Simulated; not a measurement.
# Bond lengths in TiN₀.₆₈₈O₀.₃₁₂

A rock-salt alloy, TiN₀.₆₈₈O₀.₃₁₂, in a cell of 64 atoms. A PBE calculation by the program (a plane-wave cutoff of 420 eV and 2 × 2 × 2 k-points). The mixed sites were filled at random, and cell and atoms were relaxed.

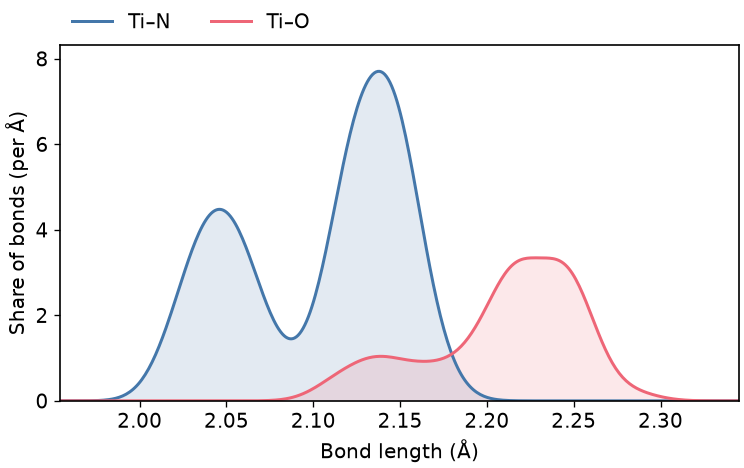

Ti–N bonds average 2.104 Å and Ti–O bonds 2.210 Å. That is a difference of 0.11 Å between atoms that share one kind of site, so the atoms round them have to move. The mean over all bonds is 2.137 Å, though only 18 % of them come within 0.01 Å of it. The curves are smoothed by 0.014 Å.

Cost of the run (cell relaxation, PBE, Ti16N11O5, 64 atoms, k-mesh 2×2×2, cutoff 420 eV): 6 min of wall time on 4 threads of Arm Neoverse V2, shared host.
